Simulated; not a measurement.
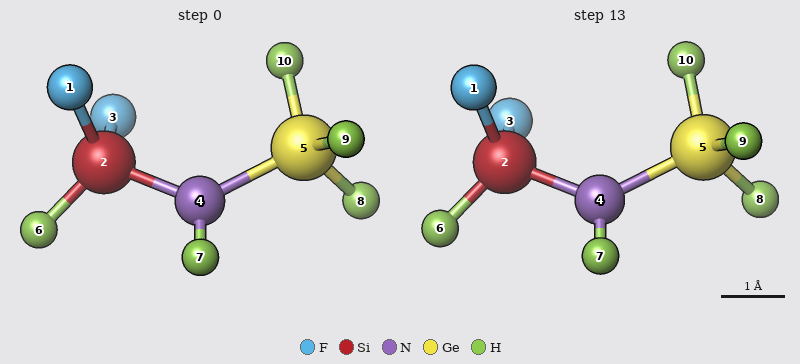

The structure of GeSiNH5F2 before (left) and after (right) a relaxation, at one scale.

The picture is a ball-and-stick view, seen at a tilt.

The start comes from PBE-D4/def2-SVP.

The calculation used RKS PBE0-D4/def2-TZVP.

Input file:
```yaml
crystal:
  periodic: [false, false, false]
  atoms:
    - {symbol: F, position_ang: [-1.083372, 0.684270, 2.196265]}
    - {symbol: Si, position_ang: [-0.711718, 1.235033, 0.705052]}
    - {symbol: F, position_ang: [0.738304, 1.954361, 0.904180]}
    - {symbol: N, position_ang: [-0.550828, -0.011429, -0.455768]}
    - {symbol: Ge, position_ang: [0.853789, -1.233708, -0.601305]}
    - {symbol: H, position_ang: [-1.751014, 2.223514, 0.304726]}
    - {symbol: H, position_ang: [-1.336701, -0.152375, -1.096652]}
    - {symbol: H, position_ang: [1.563498, -1.046867, -1.969262]}
    - {symbol: H, position_ang: [0.293710, -2.677297, -0.493663]}
    - {symbol: H, position_ang: [1.809632, -0.914901, 0.569626]}
basis:
  gaussian: {orbitals: def2-TZVP}
hamiltonian: {xc: pbe0, dispersion: d4}
relax: {f_tol: 0.005, max_steps: 150}
```

Run as
```bash
dft run in.yaml --threads 4 --pin off --events-out ev --progress --plain --max-ram 10444MiB
```

Q: Summarise the run.

A: F3 moves most after the best rigid fit: 0.083 Å. By element the largest moves are F 0.083 Å, H 0.063 Å, N 0.037 Å, Si 0.014 Å, Ge 0.014 Å. Among the contacts that change: F1–Si2 1.633 → 1.590 Å, Si2–N4 1.711 → 1.684 Å, Si2–H6 1.489 → 1.472 Å, N4–Ge5 1.868 → 1.852 Å. After 13 geometry steps the energy has fallen by 0.092 eV. The largest force component goes from 1.3 to 0.0043 eV/Å. The forces were under the threshold at step 6 (counted from 0), but the run went on from there. The run took 32 s on 4 threads of Intel Xeon 6975P-C (shared host).
